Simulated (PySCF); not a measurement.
C3H5NO

```xyz
10

C    -1.1105   -0.3791    0.0674
C    -0.1614    0.8052    0.0113
N     1.2070    0.4299   -0.1243
C     2.0057   -0.4600   -0.1381
O     2.8654   -1.2573   -0.1681
H    -2.1492   -0.0331    0.1761
H    -1.0440   -0.9797   -0.8523
H    -0.8751   -1.0314    0.9221
H    -0.4237    1.4649   -0.8324
H    -0.2646    1.4218    0.9203
```

Geometry: PBE0-D3(BJ)/def2-SVP.

Method: PBE0/def2-SVPD, SCF density, gas phase (PySCF).

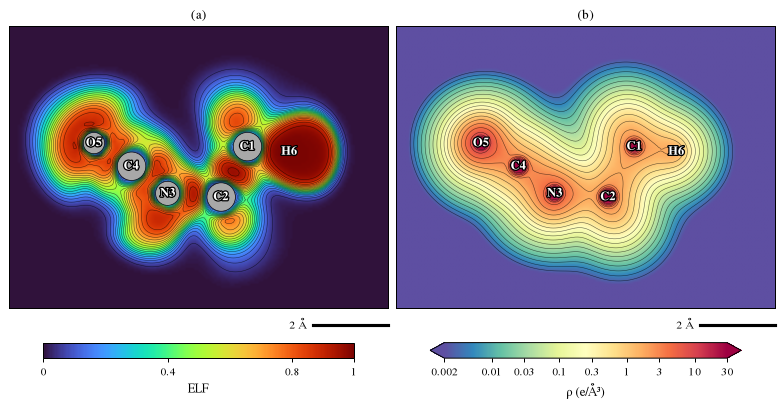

Figure 1. (a) ELF; (b) total electron density on the plane of atoms C2, N3 and C4. Grey discs cover the atomic cores in the ELF map.

> Interpret the plot.

- Atoms in the plane: C, N, O and H.
- C–O (1.17 Å): ρ is about 3.5 e/Å³ halfway; the ELF peaks at about 0.85 between the atoms; a short, multiple covalent bond.
- C–N (1.20 Å): ρ at the midpoint is about 3 e/Å³; the ELF peaks at about 0.85 between the atoms (a short, multiple covalent bond).
- C–C (1.52 Å): the density is about 1.7 e/Å³ at the midpoint; the ELF peaks at about 0.95 between the atoms (localised, covalent bonding).
- C–H (1.10 Å): ρ at the midpoint is about 1.9 e/Å³; the ELF climbs to about 1 towards the hydrogen, as it does in any bond to H; a covalent bond by its length.
- The ELF also peaks beside N3 and O5, away from the bonds: lone-pair regions.

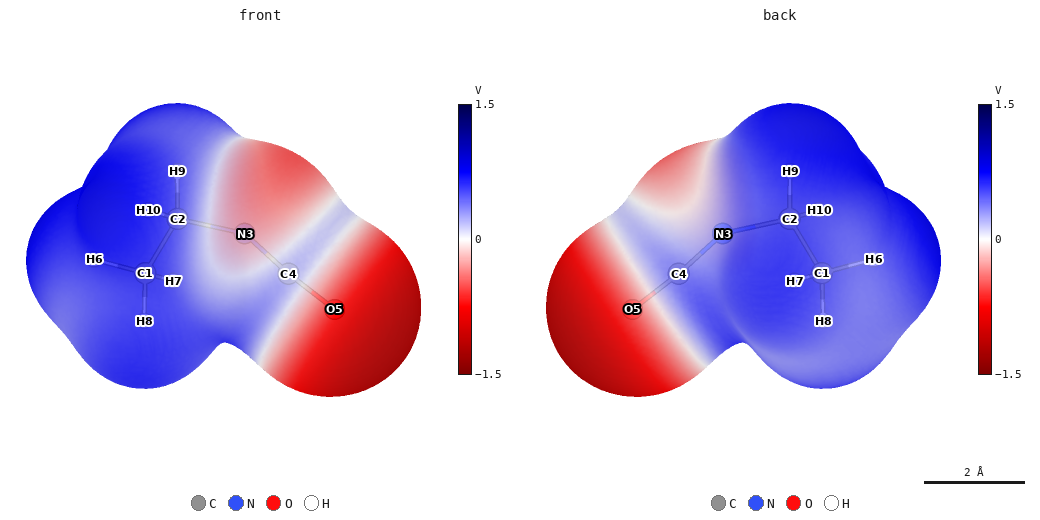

Figure 2. The molecular electrostatic potential painted on the density surface at 0.001 e/bohr³, seen from the front and from behind; the colour scale runs from red (negative) to blue (positive).

> Which sites attract a positive test charge, and which a negative one?

A positive charge is drawn to the negative regions and a negative charge to the positive ones. The most negative region (about −1.2 V) lies over O5, the most positive (about +0.8 V) over C2, H6, H9 and H10. O5 is a likely acceptor of a hydrogen bond.

Timing: the TDDFT PBE0/def2-SVPD run behind this (10 atoms in its input) took 34 s on one thread of Arm Neoverse V1, with a peak memory of 0.66 GiB. The host was shared with other jobs, which can slow a run.
